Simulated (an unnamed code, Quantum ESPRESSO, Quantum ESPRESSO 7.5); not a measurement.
**1T-TiSe2, layer by layer**

Wanted: polarisability and band edges of 1T-TiSe2, layer by layer.

Calculated with Quantum ESPRESSO 7.5; plane-wave DFT, PBE, GBRV ultrasoft pseudopotentials (geometry by the unnamed code with PAW datasets; geometry under PBE and PBE-D3(BJ)).

**1. Starting point**

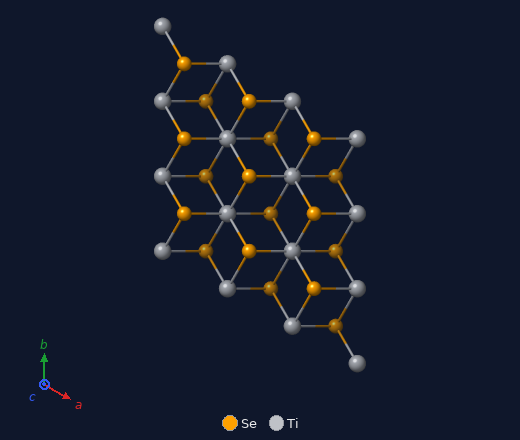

The cell as given, from above (selenium orange, titanium light grey). 3×3×1 cells are drawn. Some periodic images of atoms are drawn too.

The cell holds 3 atoms: 2 Se and 1 Ti. Its edges and angles: a = 3.540 Å, b = 3.540 Å, c = 20.405 Å, α = 90.0°, β = 90.0°, γ = 120.0°. It derives from TiSe2. Vacuum lies along c.

**2. Geometry from the unnamed code, 1 layer**

The geometry comes first, from a plane-wave PAW code, so that the later runs on this slab share one structure.

File input.yaml:

```yaml
crystal:
  lattice:
    - [3.54, 0.0, 0.0]
    - [-1.77, 3.0657299294, 0.0]
    - [0.0, 0.0, 20.4049375912]
  atoms:
    - { symbol: Se, position: [0.6666666667, 0.3333333333, 0.4165658416] }
    - { symbol: Ti, position: [0.0, 0.0, 0.5] }
    - { symbol: Se, position: [0.3333333333, 0.6666666667, 0.5834341584] }
kpoints:
  mp_grid: { grid: [12, 12, 1] }
hamiltonian:
  xc: pbe
scf:
  occupations: { method: fermi_dirac, width: 0.05 }
  convergence: { dr2_threshold: 1.0e-08 }
efield:
  axis: 3
  dipole_correction: true
  ramp_position: 0.97
  ramp_width: 0.04
relax:
  f_tol: 0.01
  cell: { fix: [c, alpha, beta] }
output:
  write_potential: true
  write_density: true
  volumetric_format: npy
```

On the command line:

```sh
$ dft run input.yaml --threads 8 --pin off --max-ram 16384MiB --backend cpu --events-out ev --progress --plain --runs-dir out
```

Numbers of over 12 decimals in the logs are rounded to 6 here.

Log:

```text
Warning: relax.cell: scf.convergence.dr2_threshold = 1e-8 eV is looser than the 3e-10 eV advised for a relaxation that steers and ends on the stress (1e-10 eV for each atom of the cell: 3). What an SCF threshold leaves in a stress goes as its square root, and in the free energy as the threshold itself, and one threshold admits the most on a small cell: [figures from the program's tests cut] Set scf.convergence.dr2_threshold to 3e-10 eV or tighter. The threshold is an SCF's pass mark: one that does not reach it within its budget of iterations ends unconverged, or closes short of it on a stop that the run arms, and scf.convergence.dr2_threshold's page says what that costs each kind of run
Engine: dft, aarch64-unknown-linux-gnu
Pseudopotentials: kind: paw
Pseudopotential: Se, paw, valence charge 16, recommended cutoff 420 eV (normal), Se.paw
Pseudopotential: Ti, paw, valence charge 12, recommended cutoff 420 eV (normal), Ti.paw
Functional definition: PBE
  parameter kappa = 0.804
  parameter beta = 0.066725
  exchange = pbe_x(kappa = kappa, mu = beta*pi^2/3)
  correlation = pbe_c(beta = beta)
Crystal: 3 atoms, lattice volume = 221.448 Å³
Basis set: ecut = 420 eV, 4311 PW (Γ), exchange–correlation on 48×48×288 points (8 copies of the dense FFT grid, shifted against one another)
Bands: 27, of which v1, the nominal top of the filled ones, is band 22 counted from 1 (21 counted from 0)
Symmetry: 6 space group operations
k-points: 19 of 144 (time reversal used)
Non-local potential: Se, projectors of the file, l = 0: 2, l = 1: 2, l = 2: 3, l = 3: 1
Non-local potential: Ti, projectors of the file, l = 0: 3, l = 1: 2, l = 2: 3, l = 3: 1
PAW form: soft (Blöchl's): semilocal exchange-correlation on the pseudo side does not see the compensation charge
PAW one-centre angular grid: Se, 590 points (default); XC on 64 Gauss nodes
PAW one-centre angular grid: Ti, 590 points (default); XC on 64 Gauss nodes
Initial density: superposition of atomic densities (neutral atoms: chi_scale 0, normalization atom), corrected by the library's trained network
Initial wavefunctions: pseudopotential atomic-orbital guess
Functional: x = pbe(κ = 0.804, μ = 0.219515), c = pbe(β = 0.066725)
SCF iter   1: F=—  HF=-13440.968884 eV  |F-HF|=—  |Δ(HF+E_count)|=         —  Δρ=9.19e-4  dr2=1.63e-3  ethr=1.77e-3  p=0.000 e·Å  D=6.80e-5 V/Å  ΔV_dip=-0.00 eV  dr2_dipole=7.36e-11  V_vac-E_F(+/−)=5.45/5.46 eV  ⟨swp⟩=7.6  Hψ=2376  notcnv=0
efield: sawtooth ramp at fractional position 0.9700 (set: `efield.ramp_position`, or a place that a band, a saddle search or an elastic batch's reference lends), width 0.0400; the density the first Hamiltonian is built on has a dipole p = 0.000 e·Å; the dipole correction subtracts the counter field D = 6.80e-5 V/Å, which shifts the + side's vacuum level by -0.00 eV against the − side's; the planar-averaged density in the ramp window peaks in size at 1.5e-5 e/Å³
preconditioner: auto → LDOS  [insulator: Δε(μ)=0.127 eV  Ē_g=6.619 eV  σ=0.050 eV  W_gap=0.55  n_scr=30 (ndim 8)  ℏωp=10.0 eV  f_vac=0.667  D(μ)=0.80/eV (n_scr^D=4)  ε∞_Penn≈3.3  β→1.0]
SCF iter   2: F=—  HF=-13440.970549 eV  |F-HF|=—  |Δ(HF+E_count)|=   1.67e-3  Δρ=3.86e-4  dr2=3.01e-4  ethr=3.71e-6  p=0.000 e·Å  D=4.36e-5 V/Å  ΔV_dip=-0.00 eV  dr2_dipole=3.58e-8  V_vac-E_F(+/−)=5.34/5.34 eV  ⟨swp⟩=2.8  Hψ=1154  notcnv=0
SCF iter   3: F=—  HF=-13440.970485 eV  |F-HF|=—  |Δ(HF+E_count)|=   6.38e-5  Δρ=1.70e-4  dr2=8.07e-5  ethr=6.83e-7  p=-0.000 e·Å  D=-2.85e-5 V/Å  ΔV_dip=0.00 eV  dr2_dipole=5.12e-8  V_vac-E_F(+/−)=5.35/5.35 eV  ⟨swp⟩=2.8  Hψ=1007  notcnv=0
SCF iter   4: F=—  HF=-13440.970470 eV  |F-HF|=—  |Δ(HF+E_count)|=   1.55e-5  Δρ=8.07e-5  dr2=3.27e-5  ethr=1.83e-7  p=0.000 e·Å  D=1.63e-5 V/Å  ΔV_dip=-0.00 eV  dr2_dipole=2.91e-8  V_vac-E_F(+/−)=5.35/5.35 eV  ⟨swp⟩=2.0  Hψ=626  notcnv=0
SCF iter   5: F=—  HF=-13440.970465 eV  |F-HF|=—  |Δ(HF+E_count)|=   4.48e-6  Δρ=3.28e-5  dr2=2.96e-6  ethr=7.44e-8  p=0.000 e·Å  D=4.01e-6 V/Å  ΔV_dip=-0.00 eV  dr2_dipole=1.02e-9  V_vac-E_F(+/−)=5.35/5.35 eV  ⟨swp⟩=1.2  Hψ=517  notcnv=0
SCF iter   6: F=—  HF=-13440.970510 eV  |F-HF|=—  |Δ(HF+E_count)|=   4.46e-5  Δρ=9.16e-6  dr2=2.77e-7  ethr=6.74e-9  p=0.000 e·Å  D=1.48e-6 V/Å  ΔV_dip=-0.00 eV  dr2_dipole=1.89e-10  V_vac-E_F(+/−)=5.35/5.35 eV  ⟨swp⟩=2.0  Hψ=647  notcnv=0
SCF iter   7: F=-13440.970510 eV  HF=-13440.970510 eV  |F-HF|=6.64e-8  |Δ(HF+E_count)|=   5.61e-8  Δρ=1.93e-6  dr2=7.40e-9  ethr=2.27e-11  p=0.000 e·Å  D=5.16e-7 V/Å  ΔV_dip=-0.00 eV  dr2_dipole=2.59e-12  V_vac-E_F(+/−)=5.35/5.35 eV  ⟨swp⟩=8.1  Hψ=3400  notcnv=0
SCF 1 converged in 7 iterations: F = -13440.970510 eV  dr2 = 7.40e-9
  greatest PAW one-centre occupation: 1.000 electrons in one spin orbital (limit 2), on the Se atom at site 0 (counted from 0), in its partial waves of l = 2
relax step   1: F+E_penalty+E_count = -13440.97051017 eV  Δ(F+E_penalty+E_count) = +0.000e0 eV  max|allowed force component| = 1.393e0 eV/Å  Δτ_max = 0.0000 Å  P = -2.079 GPa  Ω = 221.448 Å³  fix = [c, alpha, beta]  reactions: c -3.430 GPa  (7 SCF iters, accepted)
Crystal: 3 atoms, lattice volume = 220.150 Å³
Basis set: ecut = 420 eV, 4299 PW (Γ), exchange–correlation on 48×48×288 points (8 copies of the dense FFT grid, shifted against one another)
Initial density: handed on by an earlier stage of this run
Initial wavefunctions: those handed on with the density
iter 1 solved again at ethr=6.93e-4 eV; its pass at ethr=3.10e-3 eV (dr2=3.05e-1 eV) is discarded
SCF iter   1: F=—  HF=-13441.207169 eV  |F-HF|=—  |Δ(HF+E_count)|=         —  Δρ=7.34e-3  dr2=3.05e-1  ethr=6.93e-4  p=-0.000 e·Å  D=-7.80e-6 V/Å  ΔV_dip=0.00 eV  dr2_dipole=5.40e-10  V_vac-E_F(+/−)=5.54/5.54 eV  ⟨swp⟩=1.2  Hψ=2499  notcnv=0
efield: sawtooth ramp at fractional position 0.9700 (set: `efield.ramp_position`, or a place that a band, a saddle search or an elastic batch's reference lends), width 0.0400; the density the first Hamiltonian is built on has a dipole p = -0.000 e·Å; the dipole correction subtracts the counter field D = -7.80e-6 V/Å, which shifts the + side's vacuum level by +0.00 eV against the − side's; the planar-averaged density in the ramp window peaks in size at 1.5e-5 e/Å³
preconditioner: auto → LDOS  [metal: Δε(μ)=0.076 eV  Ē_g=7.002 eV  σ=0.050 eV  W_gap=0.34  n_scr=30 (ndim 8)  ℏωp=10.0 eV  f_vac=0.688  D(μ)=0.92/eV (n_scr^D=4)  β→1.0]
[...]
SCF iter   4: F=—  HF=-13441.191701 eV  |F-HF|=—  |Δ(HF+E_count)|=   2.23e-4  Δρ=7.26e-5  dr2=1.90e-5  ethr=4.75e-6  p=-0.000 e·Å  D=-2.72e-7 V/Å  ΔV_dip=0.00 eV  dr2_dipole=3.30e-10  V_vac-E_F(+/−)=5.36/5.36 eV  ⟨swp⟩=2.0  Hψ=666  notcnv=0
SCF iter   5: F=—  HF=-13441.191683 eV  |F-HF|=—  |Δ(HF+E_count)|=   1.85e-5  Δρ=2.32e-5  dr2=1.65e-6  ethr=4.33e-8  p=-0.000 e·Å  D=-3.24e-6 V/Å  ΔV_dip=0.00 eV  dr2_dipole=5.24e-11  V_vac-E_F(+/−)=5.36/5.36 eV  ⟨swp⟩=4.0  Hψ=1106  notcnv=0
SCF iter   6: F=—  HF=-13441.191724 eV  |F-HF|=—  |Δ(HF+E_count)|=   4.14e-5  Δρ=7.82e-6  dr2=6.59e-8  ethr=3.76e-9  p=-0.000 e·Å  D=-2.07e-6 V/Å  ΔV_dip=0.00 eV  dr2_dipole=6.21e-13  V_vac-E_F(+/−)=5.36/5.36 eV  ⟨swp⟩=2.0  Hψ=665  notcnv=0
SCF iter   7: F=-13441.191724 eV  HF=-13441.191724 eV  |F-HF|=5.78e-8  |Δ(HF+E_count)|=   3.22e-7  Δρ=2.38e-6  dr2=8.60e-9  ethr=2.27e-11  p=-0.000 e·Å  D=-2.36e-6 V/Å  ΔV_dip=0.00 eV  dr2_dipole=9.45e-13  V_vac-E_F(+/−)=5.36/5.36 eV  ⟨swp⟩=9.1  Hψ=3132  notcnv=0
SCF 3 converged in 7 iterations: F = -13441.191724 eV  dr2 = 8.60e-9
relax step   3: F+E_penalty+E_count = -13441.19172449 eV  Δ(F+E_penalty+E_count) = -2.164e-2 eV  max|allowed force component| = 6.038e-2 eV/Å  Δτ_max = 0.0463 Å  P = -0.109 GPa  Ω = 221.663 Å³  energy of the carried Pulay correction = -4.222e-6 eV  fix = [c, alpha, beta]  reactions: c -0.136 GPa  (7 SCF iters, accepted)
[...]
relax step   4: F+E_penalty+E_count = -13441.19212124 eV  Δ(F+E_penalty+E_count) = -3.968e-4 eV  max|allowed force component| = 2.401e-3 eV/Å  Δτ_max = 0.0048 Å  P = -0.007 GPa  Ω = 221.385 Å³  energy of the carried Pulay correction = +1.248e-6 eV  fix = [c, alpha, beta]  reactions: c -0.006 GPa  (6 SCF iters, accepted)
Initial wavefunctions: pseudopotential atomic-orbital guess (no wavefunctions were taken with the density)
iter 1 solved again at ethr=1.39e-7 eV; its pass at ethr=3.10e-3 eV (dr2=6.13e-5 eV) is discarded
SCF iter   1: F=—  HF=-13441.192094 eV  |F-HF|=—  |Δ(HF+E_count)|=         —  Δρ=8.50e-7  dr2=1.37e-9  ethr=1.39e-7  p=-0.000 e·Å  D=-2.68e-6 V/Å  ΔV_dip=0.00 eV  dr2_dipole=3.76e-13  V_vac-E_F(+/−)=5.36/5.36 eV  ⟨swp⟩=4.0  Hψ=3852  notcnv=0
efield: sawtooth ramp at fractional position 0.9700 (set: `efield.ramp_position`, or a place that a band, a saddle search or an elastic batch's reference lends), width 0.0400; the density the first Hamiltonian is built on has a dipole p = -0.000 e·Å; the dipole correction subtracts the counter field D = -2.68e-6 V/Å, which shifts the + side's vacuum level by +0.00 eV against the − side's; the planar-averaged density in the ramp window peaks in size at 6.7e-6 e/Å³
eigensolver tolerance schedule: the retry pair's looser diagonalisation over-reported the residual by 44801.09 of it (diagonalisation noise at an unbounded share of the residual, at the tolerance the schedule requests for it); recorded, not acted on — ethr = c·dr2/N_el stays at c = 1.0e-1
preconditioner: auto → LDOS  [metal: Δε(μ)=0.041 eV  Ē_g=6.984 eV  σ=0.050 eV  W_gap=0.20  n_scr=30 (ndim 8)  ℏωp=10.0 eV  f_vac=0.681  D(μ)=1.02/eV (n_scr^D=4)  β→1.0]
SCF iter   2: F=—  HF=-13441.192120 eV  |F-HF|=—  |Δ(HF+E_count)|=   2.58e-5  Δρ=8.30e-7  dr2=4.72e-9  ethr=3.11e-12  p=-0.000 e·Å  D=-2.88e-6 V/Å  ΔV_dip=0.00 eV  dr2_dipole=2.94e-12  V_vac-E_F(+/−)=5.36/5.36 eV  ⟨swp⟩=13.6  Hψ=3862  notcnv=0
SCF iter   3: F=-13441.192120 eV  HF=-13441.192120 eV  |F-HF|=8.00e-11  |Δ(HF+E_count)|=   1.34e-9  Δρ=2.96e-7  dr2=1.67e-10  ethr=3.11e-12  p=-0.000 e·Å  D=-2.64e-6 V/Å  ΔV_dip=0.00 eV  dr2_dipole=1.52e-14  V_vac-E_F(+/−)=5.36/5.36 eV  ⟨swp⟩=6.0  Hψ=2995  notcnv=0
SCF 5 converged in 3 iterations: F = -13441.192120 eV  dr2 = 1.67e-10
relax step   5: F+E_penalty+E_count = -13441.19211994 eV  Δ(F+E_penalty+E_count) = +1.303e-6 eV  max|allowed force component| = 2.405e-3 eV/Å  Δτ_max = 0.0000 Å  P = -0.007 GPa  Ω = 221.385 Å³  fix = [c, alpha, beta]  reactions: c -0.005 GPa  stress off target by 7.27e-3 GPa on what of the cell is left free  SCF on the basis re-selected at this cell (its energy is not comparable with the rows above)  (3 SCF iters)
basis re-selected at this cell: Δ(F+E_penalty+E_count) = +1.303e-6 eV, ΔP = +0.000 GPa vs the last step (what re-selecting the basis moved, of the pressure what is left beyond the Pulay correction that the steps carried, after the strain that the cell walked since its last selection, with what the two solves' SCF thresholds leave and, on support functions, any second-order correction that the steps lacked; it is no m [...]
WARN: The input density's exchange-correlation potential varies sharply where the density is thin. Do not read a vacuum level from v_tot or v_xc, or from such a field of the output density. On a cell that repeats whose density bears no net charge and no dipole along the vacuum's axis use v_es (v_loc + v_h of the components); under efield.dipole_correction with no amplitude use v_es + v_field, which holds any external [...]
SCF converged after 3 iterations
Free energy (F): -13441.192120 eV
Harris-Foulkes:  -13441.192120 eV  (|F-HF|=8.00e-11)
Internal energy: -13441.184381 eV  (E = F + TS)
E sigma→0 (E₀):  -13441.188251 eV
Entropy (-TS):   -0.007739 eV (-2.580 meV/atom)
Fermi energy:    -0.965179 eV
Dipole field:    D = -0.000002 V/Å  (p = -0.000003 e·Å, saw-weighted, corrected)
Work function:   Φ+ = 5.3552 eV   Φ− = 5.3552 eV
Levels:          The Fermi level and band energies are counted from a zero that moves with the ramp; work functions are not
--- Per-component energies (eV) ---
  E_band       = -1385.091395
  E_kinetic    = 508.343754
  E_local      = -37424.610673  (includes V_loc(G=0)·N_el)
  E_nonlocal   = -1185.253444
  E_hartree    = 18383.023926
  E_xc         = -306.442236
  E_vxc        = -318.964762  (∫ρ·V_xc dr)
  E_paw        = -4868.809527  (= ΣΔE_a)
  E_vpaw       = 269.348530  (= ΣTr[D̂ρ^β])
  E_aug_tail   = -0.001098  (compensation charges beyond the density's cutoff)
  E_efield     = 0.000000  (sawtooth field / dipole correction)
  E_vefield    = 0.000022  (∫n·V_field dr)
  E_ewald      = 11452.564916
  E_smearing   = -0.007739  (= −TS)
  E_closure    = 0.000000  (closes the sum)
  Σ components = -13441.192120   (vs F -13441.192120, Δ=0.00e0)
--- Forces (eV/Å), atoms counted from 1 ---
  atom   1  Se    -0.00000000     0.00000000     0.00240025
  atom   2  Ti     0.00000000     0.00000000     0.00000494
  atom   3  Se     0.00000000    -0.00000000    -0.00240517
  max |Σ_I F_I| component: 1.05e-8 eV/Å
--- Stress (GPa, compression-positive) ---
       -0.007267       0.000000       0.000000
        0.000000      -0.007267      -0.000000
        0.000000      -0.000000      -0.005352
  P = ⅓ Tr σ = -0.0066 GPa (-0.066 kbar)
--- Band table (eV; the first three rows and the last of 19) ---
  k-point 0: bands = [... 18 lower, -3.1173, -2.3436, -0.4865, -0.4865, -0.4726, -0.4726, -0.1287, 2.5301, ... 1 higher]
  k-point 1: bands = [... 18 lower, -3.0977, -2.0998, -1.3344, -1.0062, -0.3534, 0.0075, 0.1568, 2.1478, ... 1 higher]
  k-point 2: bands = [... 18 lower, -3.0573, -2.5121, -1.8657, -1.4774, -0.4633, 0.3501, 0.4170, 1.6334, ... 1 higher]
  k-point 18: bands = [... 18 lower, -4.8459, -3.5912, -3.1947, -3.1946, 0.1781, 0.4869, 0.4869, 1.9445, ... 1 higher]
--- Relaxed structure (4 steps of the walk, 4 accepted, 1 SCFs on fresh bases) ---
  F+E_penalty+E_count = -13441.19211994 eV   max|allowed force component| = 2.405e-3 eV/Å   (the final SCF, on the basis selected at the relaxed cell)
  cell:  # Å, volume = 221.3849 Å³
    - [3.539493, 0.0, 0]
    - [-1.769747, 3.065291, 0]
    - [0, 0, 20.4049375912]
  atoms:
    - { symbol: Se, position: [0.666667, 0.333333, 0.424084] }
    - { symbol: Ti, position: [0, 0, 0.500000] }
    - { symbol: Se, position: [0.333333, 0.666667, 0.575916] }
```

It took 7.1 s on 8 threads of Arm Neoverse V1, shared host; peak memory 0.68 GiB; 50 s of CPU time.

The steps of the relaxation:

```
step  energy less that of the first step (eV)  largest force component (eV/Å)  pressure (GPa)  volume (Å³)
   1                                   0.0000                          1.3925           -2.08       221.45
   2                                  -0.1996                          0.4814            0.79       220.15
   3                                  -0.2212                          0.0604           -0.11       221.66
   4                                  -0.2216                          0.0024           -0.01       221.38
  5*                                  -0.2216                          0.0024           -0.01       221.38
```

Relaxation steps marked * repeat the geometry before them on a plane-wave basis chosen anew for their cell, so energy and pressure can jump there.

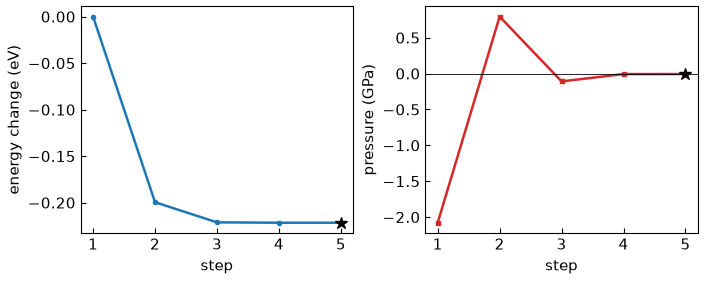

Energy and pressure along the relaxation. Stars mark steps on a basis chosen anew.

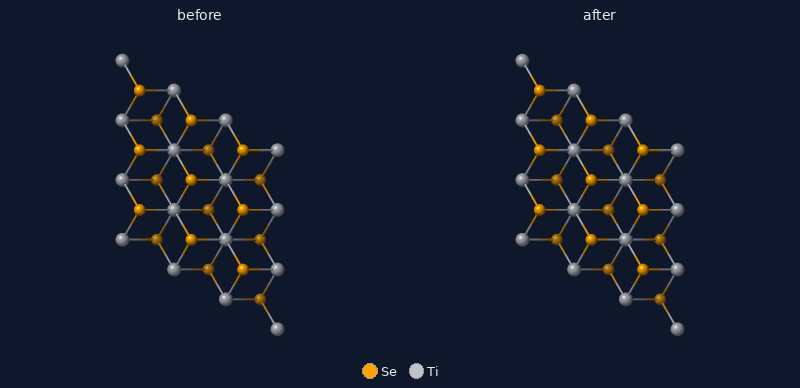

The structure before and after the relaxation, drawn at the same scale.

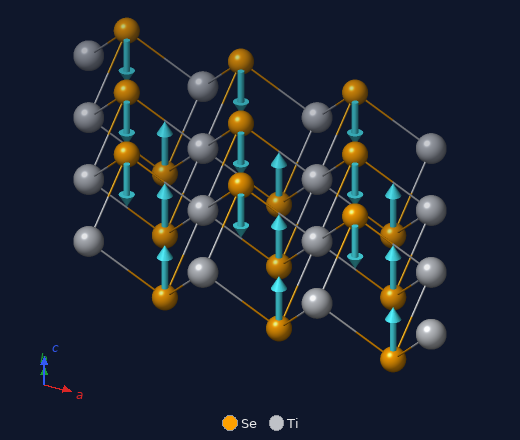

Displacements in the relaxation, exaggerated, measured against the changing cell; the longest in the cell stands for 0.15 Å. 3×3×1 cells are drawn. Some periodic images of atoms are drawn too.

```csv
cell as run,before,after,change
a (Å),3.540,3.539,-0.0 %
b (Å),3.540,3.539,-0.0 %
```

The atoms that moved most (Å, along periodic axes as changes of fractional coordinates times the final cell, across vacuum about the mean position):

| atom | dx | dy | dz | length |
| --- | --- | --- | --- | --- |
| Se1 | 0.000 | 0.000 | 0.153 | 0.153 |
| Se3 | 0.000 | 0.000 | -0.153 | 0.153 |

The relaxed structure:

```xyz
3
Lattice="3.5395 0.0000 0.0000 -1.7697 3.0653 0.0000 0.0000 0.0000 20.4049" Properties=species:S:1:pos:R:3
Se    1.7697    1.0218    8.6534
Ti    0.0000    0.0000   10.2025
Se    0.0000    2.0435   11.7515
```

Numbers from this step:

| Quantity | Value |
| --- | --- |
| free energy | -13441.1921 eV |
| energy at zero smearing | -13441.1883 eV |
| smearing term TS | 0.007739 eV |
| Fermi energy | -0.9652 eV |
| symmetry operations | 6 |
| work function of the upper face | 5.355 eV |
| work function of the lower face | 5.355 eV |
| dipole along the normal | -3.04e-6 e·Å |

[end of part 1 of 9]

[Logs are printed without paths, hosts, clocks, repeated set-up lines and the standing remarks that a program may print on its own settings, such as how far it seeks lower states.]

[Hosts, paths, dates, database ids (printed as entryN), source tags and the programs' standing remarks are cut or masked in the printed files.]

[Maps of the electrostatic potential energy from the unnamed code leave out the sawtooth potential of an applied field or a dipole correction, so their vacuum need not be flat; planar profiles and work functions include it.]
